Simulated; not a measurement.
## Run report: Co, geometry relaxation

- system: Co (2 atoms in the cell)
- method: DFT, PBEsol, PAW with the program's default frozen-core files, scalar-relativistic, spin-polarised

The structure was built on a prototype by a generator; it need not be a known phase. Its volume is 1.03 times that of the source entry. It belongs to a series of runs on one base structure; here: hcp relaxed under pressure, PAW files. Figures and captions count atoms from 1; the log counts them from 0 in places.

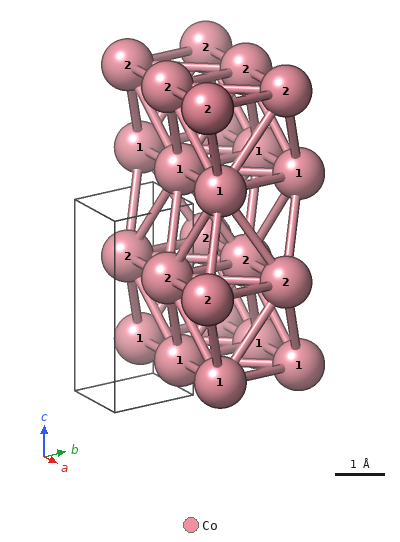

Figure 1. The structure as given in the input (ball-and-stick view of the cell of the calculation, repeated 3 × 2 × 2, seen slightly off an axis; atoms are numbered from 1 in the order of the input). An atom can appear more than once, as a periodic image. Near neighbours in the periodic cell (some may lie outside the picture): Co has 12 Co at 2.46 to 2.48 Å.

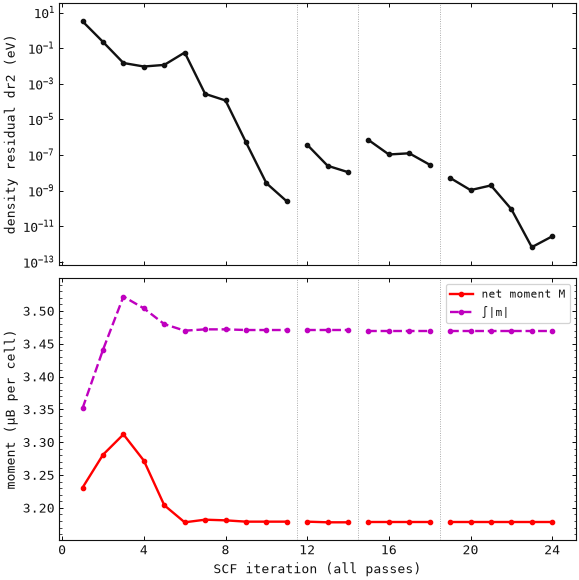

Figure 2. Convergence of the self-consistent field: density residual dr2 and magnetic moment against the SCF iteration. The dotted lines part the SCF passes of the relaxation: geometry steps, rejected trials and re-solves on a re-selected basis. The passes take 11, 3, 4 and 6 iterations. The net moment starts and ends at 3.2 μB per cell.

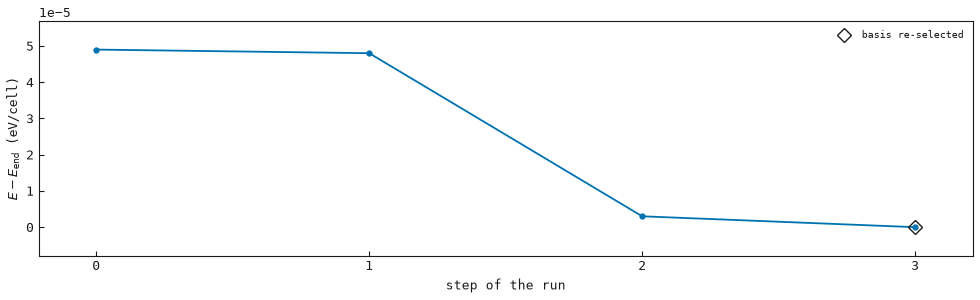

Figure 3. Progress of the relaxation, step by step (the first geometry is step 0 here and step 1 in the log). After 2 geometry steps the energy has fallen by next to nothing (0.0 meV per cell of the calculation). All forces vanish by symmetry, so only the cell relaxes. Pressure: −6.60 GPa at the start and −6.60 GPa at the end. The atoms keep their places relative to the cell (all moves are under 0.005 Å). The space group stays P6_3/mmc (No. 194). A last SCF at the same geometry on a re-selected plane-wave basis shifts the energy by next to nothing (0.0 meV per cell of the calculation). (Atoms are counted from 1 in the order of the input.)

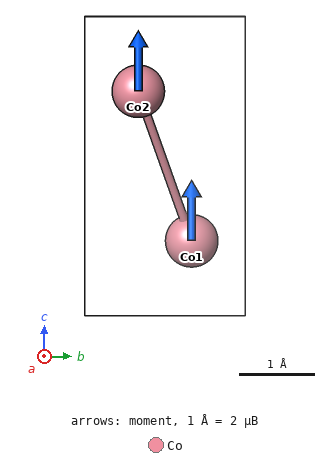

Figure 4. Magnetic moments of the sites as blue arrows (ball-and-stick view of the cell of the calculation, along the a axis; atoms are numbered from 1 in the order of the input); small moments hardly show. The run is collinear, so the axis drawn is arbitrary. Site moments: Co1, Co2 (1.66 μB). They are counted near the atoms and needn't add up to the moment of the cell.

These pictures come from the run below.

Input
```yaml
crystal:
  lattice:
    - [2.4781254919, 0.0, 0.0]
    - [-1.239062746, 2.1461196298, 0.0]
    - [0.0, 0.0, 4.0145632969]
  atoms:
    - { symbol: Co, position: [0.3333333333, 0.6666666667, 0.25], spin: 1.7 }
    - { symbol: Co, position: [0.6666666667, 0.3333333333, 0.75], spin: 1.7 }
magnetization:
  spin_polarized: true
kpoints:
  mp_grid: { grid: [18, 18, 10] }
scf:
  occupations: { method: fermi_dirac, width: 0.08 }
hamiltonian:
  xc: pbesol
  pseudopotentials: { kind: paw }
output:
  forces: true
  stress: true
  eigenvalues: true
relax:
  f_tol: 0.005
  max_steps: 40
  cell: { p_target: -6.6, stress_tol: 0.03 }
```

Run as:
```bash
dft run input.yaml --threads 2 --pin off --max-ram 7168MiB --backend cpu --events-out ev --progress --plain --runs-dir out
```

The program's output
```
Engine: dft, x86_64-unknown-linux-gnu
Pseudopotentials: kind: paw
Pseudopotential: Co, paw, valence charge 17, recommended cutoff 420 eV (normal), Co.paw
Functional definition: PBEsol
  exchange = pbesol_x
  correlation = pbesol_c
Crystal: 2 atoms, lattice volume = 21.351 Å³
Basis set: ecut = 420 eV, 391 PW (Γ), exchange–correlation on 36×36×54 points (8 copies of the dense FFT grid, shifted against one another)
Bands: 23, of which v1, the nominal top of the filled ones, is band 17 counted from 1 (16 counted from 0)
Symmetry: 24 space group operations
Space group: P63/mmc (ITA 194), of the structure as read, at distance tolerance 2.8e-5 Å
Magnetic group: BNS 194.263 (UNI 1493), of the structure as read, at distance tolerance 2.8e-5 Å
k-points: 222 of 3240
Non-local potential: Co, projectors of the file, l = 0: 3, l = 1: 2, l = 2: 3, l = 3: 1
PAW form: soft (Blöchl's): semilocal exchange-correlation on the pseudo side does not see the compensation charge
PAW frozen core: Co, regenerated for the run's functional, and the local potential with it (the file was generated under x = pbe(κ = 0.804, μ = 0.2195149727645171), c = pbe(β = 0.06672455060314922))
PAW one-centre angular grid: Co, 590 points (default); XC on 64 Gauss nodes
Initial density: superposition of atomic densities (chi_scale 0.1, normalization cell)
Starting moments: Σ|m| = 3.4 μB on 2 of 2 sites
Initial wavefunctions: pseudopotential atomic-orbital guess
Functional: x = pbesol(κ = 0.804, μ = 0.12345679012345678), c = pbesol(β = 0.046)
SCF iter   1: F=—  HF=-10185.681340 eV  |F-HF|=—  |Δ(HF+E_count)|=         —  Δρ=1.12e-1 (↑5.04e-2 ↓1.12e-1)  dr2=3.18e0  dr2_m=1.90e-1  M=3.231 μB ∫|m|=3.352 μB  β_m=0.30  ethr=3.10e-3  ⟨swp⟩=5.0  Hψ=37559  notcnv=0
Mixer restart at iter 1: flushing history
preconditioner: auto → none  [metal: Δε(μ)=0.004 eV  Ē_g=9.211 eV  σ=0.080 eV  W_gap=0.01  n_scr=8 (ndim 8)  ℏωp=34.1 eV  f_vac=0.000  D(μ)=2.00/eV (n_scr^D=22)  sad-step TF]
SCF iter   2: F=—  HF=-10184.604369 eV  |F-HF|=—  |Δ(HF+E_count)|=    1.08e0  Δρ=4.83e-2 (↑1.68e-2 ↓4.83e-2)  dr2=2.24e-1  dr2_m=1.88e-1  M=3.281 μB ∫|m|=3.441 μB  β_m=0.36  ethr=3.10e-3  ⟨swp⟩=2.5  Hψ=21576  notcnv=0  defer=82
SCF iter   3: F=—  HF=-10185.206947 eV  |F-HF|=—  |Δ(HF+E_count)|=         —  Δρ=3.03e-2 (↑3.03e-2 ↓1.78e-2)  dr2=1.47e-2  dr2_m=1.09e-1  M=3.312 μB ∫|m|=3.522 μB  β_m=0.36  ethr=6.57e-4  ⟨swp⟩=2.1  Hψ=13694  notcnv=0  defer=82
Mixer restart at iter 3: flushing history
SCF iter   4: F=—  HF=-10185.573880 eV  |F-HF|=—  |Δ(HF+E_count)|=   3.67e-1  Δρ=1.85e-2 (↑1.85e-2 ↓8.99e-3)  dr2=9.34e-3  dr2_m=3.63e-2  M=3.272 μB ∫|m|=3.504 μB  β_m=0.60  ethr=4.33e-5  ⟨swp⟩=2.2  Hψ=19687  notcnv=0  defer=82
SCF iter   5: F=—  HF=-10185.957198 eV  |F-HF|=—  |Δ(HF+E_count)|=   3.83e-1  Δρ=4.79e-3 (↑4.79e-3 ↓4.23e-3)  dr2=1.15e-2  dr2_m=3.54e-4  M=3.204 μB ∫|m|=3.480 μB  β_m=0.80  ethr=2.75e-5  ⟨swp⟩=2.0  Hψ=20869  notcnv=0  defer=82
SCF iter   6: F=—  HF=-10186.008271 eV  |F-HF|=—  |Δ(HF+E_count)|=   5.11e-2  Δρ=1.27e-2 (↑1.27e-2 ↓1.01e-2)  dr2=5.70e-2  dr2_m=3.51e-4  M=3.178 μB ∫|m|=3.470 μB  β_m=0.54  ethr=2.75e-5  ⟨swp⟩=2.0  Hψ=21331  notcnv=0  defer=83  recentre
SCF iter   7: F=—  HF=-10185.990679 eV  |F-HF|=—  |Δ(HF+E_count)|=   1.76e-2  Δρ=1.01e-3 (↑5.23e-4 ↓1.01e-3)  dr2=2.73e-4  dr2_m=3.08e-5  M=3.182 μB ∫|m|=3.472 μB  β_m=0.73  ethr=2.75e-5  ⟨swp⟩=2.0  Hψ=22817  notcnv=0  defer=99
SCF iter   8: F=—  HF=-10185.991154 eV  |F-HF|=—  |Δ(HF+E_count)|=   4.75e-4  Δρ=5.59e-4 (↑4.11e-4 ↓5.59e-4)  dr2=1.16e-4  dr2_m=3.82e-6  M=3.181 μB ∫|m|=3.472 μB  β_m=0.86  ethr=8.04e-7  ⟨swp⟩=2.3  Hψ=13288  notcnv=0  defer=99
SCF iter   9: F=—  HF=-10185.991301 eV  |F-HF|=—  |Δ(HF+E_count)|=   1.47e-4  Δρ=4.26e-5 (↑2.38e-5 ↓4.26e-5)  dr2=5.25e-7  dr2_m=2.22e-8  M=3.179 μB ∫|m|=3.471 μB  β_m=0.84  ethr=3.42e-7  ⟨swp⟩=2.1  Hψ=14397  notcnv=0  defer=99
SCF iter  10: F=—  HF=-10185.991302 eV  |F-HF|=—  |Δ(HF+E_count)|=   3.86e-7  Δρ=6.18e-6 (↑6.18e-6 ↓3.38e-6)  dr2=2.65e-9  dr2_m=1.10e-9  M=3.179 μB ∫|m|=3.471 μB  β_m=0.84  ethr=1.55e-9  ⟨swp⟩=2.0  Hψ=17531  notcnv=0  defer=99
SCF iter  11: F=-10185.991302 eV  HF=-10185.991302 eV  |F-HF|=1.66e-10  |Δ(HF+E_count)|=  6.49e-10  Δρ=1.41e-6 (↑1.41e-6 ↓8.26e-7)  dr2=2.53e-10  dr2_m=4.90e-11  M=3.179 μB ∫|m|=3.471 μB  ethr=7.80e-12  ⟨swp⟩=2.1  Hψ=31496  notcnv=0
SCF 1 converged in 11 iterations: F = -10185.991302 eV  dr2 = 2.53e-10
  greatest PAW one-centre occupation: 1.001 electrons in one spin orbital (limit 2), on the Co atom at site 1 (counted from 0), in its partial waves of l = 1
relax step   1: F+E_penalty+E_count = -10185.99130171 eV  Δ(F+E_penalty+E_count) = +0.000e0 eV  max|allowed force component| = 2.313e-17 eV/Å  Δτ_max = 0.0000 Å  P = -6.598 GPa  Ω = 21.351 Å³  (11 SCF iters, dr2 threshold 1.00e-7 eV, accepted)
Initial density: handed on by an earlier stage of this run
Starting moments: Σ|m| = 3.4 μB on 2 of 2 sites; this step starts from the density that it was given
Initial wavefunctions: those handed on with the density
iter 1 solved again at ethr=5.41e-10 eV; its pass at ethr=3.10e-3 eV (dr2=1.84e-7 eV) is discarded
SCF iter   1: F=—  HF=-10185.991303 eV  |F-HF|=—  |Δ(HF+E_count)|=         —  Δρ=4.51e-5 (↑2.74e-5 ↓4.51e-5)  dr2=3.79e-7  dr2_m=1.59e-7  M=3.179 μB ∫|m|=3.471 μB  β_m=0.65  ethr=5.41e-10  ⟨swp⟩=3.0  Hψ=55418  notcnv=0
preconditioner: auto → none  [metal: Δε(μ)=0.004 eV  Ē_g=9.622 eV  σ=0.080 eV  W_gap=0.01  n_scr=2 (ndim 8)  ℏωp=34.1 eV  f_vac=0.000  D(μ)=1.69/eV (n_scr^D=22)]
SCF iter   2: F=—  HF=-10185.991303 eV  |F-HF|=—  |Δ(HF+E_count)|=   1.41e-8  Δρ=1.75e-5 (↑1.17e-5 ↓1.75e-5)  dr2=2.51e-8  dr2_m=3.20e-8  M=3.178 μB ∫|m|=3.471 μB  β_m=0.64  ethr=5.41e-10  ⟨swp⟩=2.4  Hψ=14639  notcnv=0
SCF iter   3: F=-10185.991303 eV  HF=-10185.991303 eV  |F-HF|=9.59e-9  |Δ(HF+E_count)|=   2.49e-8  Δρ=7.16e-6 (↑3.74e-6 ↓7.16e-6)  dr2=1.10e-8  dr2_m=1.18e-9  M=3.178 μB ∫|m|=3.471 μB  ethr=7.39e-11  ⟨swp⟩=1.9  Hψ=31181  notcnv=0
SCF 2 converged in 3 iterations: F = -10185.991303 eV  dr2 = 1.10e-8
relax step   2: F+E_penalty+E_count = -10185.99130271 eV  Δ(F+E_penalty+E_count) = -9.971e-7 eV  max|allowed force component| = 1.850e-17 eV/Å  Δτ_max = 0.0000 Å  P = -6.603 GPa  Ω = 21.351 Å³  energy of the carried Pulay correction = -3.525e-7 eV  (3 SCF iters, dr2 threshold 1.65e-7 eV, accepted)
Crystal: 2 atoms, lattice volume = 21.350 Å³
iter 1 solved again at ethr=1.02e-9 eV; its pass at ethr=3.10e-3 eV (dr2=3.47e-7 eV) is discarded
SCF iter   1: F=—  HF=-10185.991347 eV  |F-HF|=—  |Δ(HF+E_count)|=         —  Δρ=6.08e-5 (↑4.58e-5 ↓6.08e-5)  dr2=7.04e-7  dr2_m=3.46e-7  M=3.178 μB ∫|m|=3.470 μB  β_m=0.65  ethr=1.02e-9  ⟨swp⟩=3.0  Hψ=55403  notcnv=0
preconditioner: auto → none  [metal: Δε(μ)=0.001 eV  Ē_g=9.622 eV  σ=0.080 eV  W_gap=0.00  n_scr=2 (ndim 8)  ℏωp=34.1 eV  f_vac=0.000  D(μ)=1.69/eV (n_scr^D=22)]
SCF iter   2: F=—  HF=-10185.991347 eV  |F-HF|=—  |Δ(HF+E_count)|=   2.42e-8  Δρ=3.25e-5 (↑8.29e-6 ↓3.25e-5)  dr2=1.08e-7  dr2_m=5.99e-8  M=3.178 μB ∫|m|=3.470 μB  β_m=0.61  ethr=1.02e-9  ⟨swp⟩=2.1  Hψ=14382  notcnv=0
SCF iter   3: F=—  HF=-10185.991348 eV  |F-HF|=—  |Δ(HF+E_count)|=   1.25e-7  Δρ=2.53e-5 (↑2.53e-5 ↓1.26e-5)  dr2=1.26e-7  dr2_m=1.55e-8  M=3.178 μB ∫|m|=3.470 μB  β_m=0.50  ethr=3.19e-10  ⟨swp⟩=2.0  Hψ=17967  notcnv=0
SCF iter   4: F=-10185.991348 eV  HF=-10185.991348 eV  |F-HF|=2.05e-8  |Δ(HF+E_count)|=   3.80e-8  Δρ=1.11e-5 (↑4.69e-6 ↓1.11e-5)  dr2=2.87e-8  dr2_m=3.04e-9  M=3.178 μB ∫|m|=3.470 μB  ethr=1.69e-10  ⟨swp⟩=2.1  Hψ=34387  notcnv=0
SCF 3 converged in 4 iterations: F = -10185.991348 eV  dr2 = 2.87e-8
relax step   3: F+E_penalty+E_count = -10185.99134756 eV  Δ(F+E_penalty+E_count) = -4.486e-5 eV  max|allowed force component| = 9.252e-18 eV/Å  Δτ_max = 0.0000 Å  P = -6.596 GPa  Ω = 21.350 Å³  energy of the carried Pulay correction = +8.535e-7 eV  (4 SCF iters, dr2 threshold 5.75e-8 eV, accepted)
Initial wavefunctions: pseudopotential atomic-orbital guess (no wavefunctions were taken with the density)
iter 1 solved again at ethr=4.20e-9 eV; its pass at ethr=3.10e-3 eV (dr2=1.43e-6 eV) is discarded
SCF iter   1: F=—  HF=-10185.991351 eV  |F-HF|=—  |Δ(HF+E_count)|=         —  Δρ=6.44e-6 (↑4.28e-6 ↓6.44e-6)  dr2=5.23e-9  dr2_m=1.60e-9  M=3.178 μB ∫|m|=3.470 μB  β_m=0.65  ethr=4.20e-9  ⟨swp⟩=3.9  Hψ=71938  notcnv=0
SCF iter   2: F=—  HF=-10185.991351 eV  |F-HF|=—  |Δ(HF+E_count)|=   1.00e-9  Δρ=3.82e-6 (↑3.82e-6 ↓1.95e-6)  dr2=1.08e-9  dr2_m=9.19e-10  M=3.178 μB ∫|m|=3.470 μB  β_m=0.55  ethr=1.54e-11  ⟨swp⟩=2.3  Hψ=18180  notcnv=0
SCF iter   3: F=—  HF=-10185.991351 eV  |F-HF|=—  |Δ(HF+E_count)|=  8.37e-10  Δρ=3.00e-6 (↑1.27e-6 ↓3.00e-6)  dr2=1.98e-9  dr2_m=2.09e-10  M=3.178 μB ∫|m|=3.470 μB  β_m=0.51  ethr=3.18e-12  ⟨swp⟩=2.0  Hψ=17970  notcnv=0
SCF iter   4: F=—  HF=-10185.991351 eV  |F-HF|=—  |Δ(HF+E_count)|=   1.73e-9  Δρ=9.40e-7 (↑4.66e-7 ↓9.40e-7)  dr2=9.15e-11  dr2_m=6.27e-11  M=3.178 μB ∫|m|=3.470 μB  β_m=0.76  ethr=3.18e-12  ⟨swp⟩=2.4  Hψ=18047  notcnv=0
SCF iter   5: F=—  HF=-10185.991351 eV  |F-HF|=—  |Δ(HF+E_count)|=  5.78e-10  Δρ=1.52e-7 (↑9.19e-8 ↓1.52e-7)  dr2=6.78e-13  dr2_m=2.74e-12  M=3.178 μB ∫|m|=3.470 μB  β_m=0.88  ethr=1.00e-12  ⟨swp⟩=2.0  Hψ=14193  notcnv=0
SCF iter   6: F=-10185.991351 eV  HF=-10185.991351 eV  |F-HF|=0.00e0  |Δ(HF+E_count)|=  9.09e-12  Δρ=9.78e-8 (↑6.09e-8 ↓9.78e-8)  dr2=2.75e-12  dr2_m=1.12e-13  M=3.178 μB ∫|m|=3.470 μB  ethr=1.00e-12  ⟨swp⟩=4.0  Hψ=40677  notcnv=0
SCF 4 converged in 6 iterations: F = -10185.991351 eV  dr2 = 2.75e-12
relax step   4: F+E_penalty+E_count = -10185.99135074 eV  Δ(F+E_penalty+E_count) = -3.175e-6 eV  max|allowed force component| = 1.850e-17 eV/Å  Δτ_max = 0.0000 Å  P = -6.598 GPa  Ω = 21.350 Å³  stress off target by 3.85e-3 GPa  SCF on the basis re-selected at this cell (its energy is not comparable with the rows above)  (6 SCF iters)
basis re-selected at this cell: Δ(F+E_penalty+E_count) = -3.175e-6 eV, ΔP = -0.001 GPa vs the last step (what re-selecting the basis moved, of the pressure what is left beyond the Pulay correction that the steps carried, after the strain that the cell walked since its last selection, with what the two solves' SCF thresholds leave and, on support functions, any second-order correction that the steps lacked; it is no measure of the basis error at this ecutwfc). This SCF's stress stands 3.85e-3 GPa from its target on what of the cell is left free (relax.cell.stress_tol is 3.00e-2 GPa) and its largest allowed force component is 1.85e-17 eV/Å (relax.f_tol is 5.00e-3 eV/Å): within both
SCF converged after 6 iterations
Magnetization: 3.1779 μB (18.5889 up, 15.4111 down)
Absolute magnetization: 3.4713 μB (∫|ρ↑−ρ↓|, with the PAW one-centre terms)
Spin contamination: 0.0493 ħ² per cell (⟨S²⟩ above its minimum at these occupations)
Per-site moments (μB) at R_I (Å): [(1.6566431022098418, 1.016381068728432), (1.656643102209842, 1.016381068728432)]
Free energy (F): -10185.991351 eV
Harris-Foulkes:  -10185.991351 eV  (|F-HF|=0.00e0)
Internal energy: -10185.955025 eV  (E = F + TS)
E sigma→0 (E₀):  -10185.973188 eV
Entropy (-TS):   -0.036325 eV (-18.163 meV/atom)
Fermi energy:    18.878131 eV
--- Per-component energies (eV) ---
  E_band       = -478.996470
  E_kinetic    = 908.244257
  E_local      = -5617.552358  (includes V_loc(G=0)·N_el)
  E_nonlocal   = 911.103228
  E_hartree    = 2351.010388
  E_xc         = -315.732787
  E_vxc        = -409.332497  (∫ρ·V_xc dr)
  E_paw        = -2964.899796  (= ΣΔE_a)
  E_vpaw       = -973.480161  (= ΣTr[D̂ρ^β])
  E_aug_tail   = 0.000124  (compensation charges beyond the density's cutoff)
  E_ewald      = -5458.504920
  E_core_change = 0.376838  (= ΣΔE_core)
  E_smearing   = -0.036325  (= −TS)
  E_closure    = 0.000000  (closes the sum)
  Σ components = -10185.991351   (vs F -10185.991351, Δ=0.00e0)
--- Forces (eV/Å), atoms counted from 1 ---
  atom   1  Co     0.00000000     0.00000000     0.00000000
  atom   2  Co     0.00000000    -0.00000000     0.00000000
  max |Σ_I F_I| component: 0.00e0 eV/Å
--- Stress (GPa, compression-positive) ---
       -6.596150       0.000000       0.000000
        0.000000      -6.596150       0.000000
        0.000000       0.000000      -6.600897
  P = ⅓ Tr σ = -6.5977 GPa (-65.977 kbar)
--- Band table (eV; the first three rows and the last of 444) ---
  k-point 0 ↑: bands = ["-76.8726", "-76.8106", "-40.4177", "-40.1154", "-40.1154", "-40.0643", "-40.0643", "-40.0637", "9.7042", "13.6031", "16.2481", "16.2735", "16.2735", "16.6000", "16.6000", "16.9650", "16.9650", "18.1119", "18.1119", "18.6303", "25.3025", "40.7267", "43.2927"]
  k-point 1 ↑: bands = ["-76.8711", "-76.8122", "-40.4092", "-40.1142", "-40.1142", "-40.0725", "-40.0655", "-40.0655", "9.8067", "13.5809", "16.2205", "16.2438", "16.2438", "16.5709", "16.5709", "17.0321", "17.0321", "18.1068", "18.1068", "18.2287", "25.9046", "40.6892", "43.2900"]
  k-point 2 ↑: bands = ["-76.8667", "-76.8166", "-40.3844", "-40.1105", "-40.1105", "-40.0980", "-40.0692", "-40.0692", "10.1097", "13.4834", "16.1436", "16.1887", "16.1887", "16.4933", "16.4933", "17.1955", "17.1955", "17.3705", "18.0846", "18.0846", "27.3916", "40.4107", "41.6015"]
  k-point 221 ↓: bands = ["-74.7858", "-74.7858", "-38.3918", "-38.3918", "-38.3136", "-38.3136", "-38.1578", "-38.1578", "16.1930", "16.1930", "16.2653", "16.2653", "17.0716", "17.0716", "18.6843", "18.6843", "19.9969", "19.9969", "25.2686", "25.2686", "26.9886", "26.9886", "29.1835"]
--- Relaxed structure (3 steps of the walk, 3 accepted, 1 SCFs on fresh bases) ---
  F+E_penalty+E_count = -10185.99135074 eV   max|allowed force component| = 1.850e-17 eV/Å   (the final SCF, on the basis selected at the relaxed cell)
  cell:  # Å, volume = 21.3503 Å³
    - [2.479143722482377, 2.8879361662125957e-11, 0.0]
    - [-1.2395718612661988, 2.1470014432880173, 0.0]
    - [0.0, 0.0, 4.011160416109366]
  atoms:
    - { symbol: Co, position: [0.33333333333333326, 0.6666666666666666, 0.24999999999999997] }
    - { symbol: Co, position: [0.6666666666666665, 0.3333333333333333, 0.75] }
```

Trajectory as extended XYZ (Å, eV, eV/Å), 4 frames, from step=1 to step=4
```
2
Lattice="2.4781 0.0000 0.0000 -1.2391 2.1461 0.0000 0.0000 0.0000 4.0146" Properties=species:S:1:pos:R:3:forces:R:3 step=1 energy=-10185.99130 pressure_GPa=-6.60
Co    0.0000    1.4307    1.0036    0.0000   0.0000   0.0000
Co    1.2391    0.7154    3.0109    0.0000   0.0000   0.0000
2
Lattice="2.4786 0.0000 0.0000 -1.2393 2.1465 0.0000 0.0000 0.0000 4.0132" Properties=species:S:1:pos:R:3:forces:R:3 step=2 energy=-10185.99130 pressure_GPa=-6.60
Co    0.0000    1.4310    1.0033    0.0000   0.0000   0.0000
Co    1.2393    0.7155    3.0099    0.0000   0.0000   0.0000
2
Lattice="2.4791 0.0000 0.0000 -1.2396 2.1470 0.0000 0.0000 0.0000 4.0112" Properties=species:S:1:pos:R:3:forces:R:3 step=3 energy=-10185.99135 pressure_GPa=-6.60
Co    0.0000    1.4313    1.0028    0.0000   0.0000   0.0000
Co    1.2396    0.7157    3.0084    0.0000   0.0000   0.0000
2
Lattice="2.4791 0.0000 0.0000 -1.2396 2.1470 0.0000 0.0000 0.0000 4.0112" Properties=species:S:1:pos:R:3:forces:R:3 step=4 energy=-10185.99135 pressure_GPa=-6.60
Co    0.0000    1.4313    1.0028    0.0000   0.0000   0.0000
Co    1.2396    0.7157    3.0084    0.0000   0.0000   0.0000
```

Results in brief

- outcome: converged
- space group (tolerance 0.01 Å): P6₃/mmc (194)
- electrons treated: 34
- free energy: −10185.9914 eV
- Fermi energy: 18.878 eV
- net moment of the cell: 3.18 μB
- integrated absolute moment: 3.47 μB
- pressure: −6.60 GPa
- final volume: 21.35 Å³
- largest force (length of the vector) at the end: under 0.001 eV/Å
- final cell: a = 2.479 Å, b = 2.479 Å, c = 4.011 Å, α = 90.00°, β = 90.00°, γ = 120.00°
- hardware: 2 threads of Intel Xeon (Granite Rapids), 32 GiB of memory available, shared host
- wall time: 14 s (CPU time 26 s)
- peak memory: 0.49 GiB

Remarks

The cell is under a tension of 6.6 GPa at this level, so it is not at its equilibrium volume.
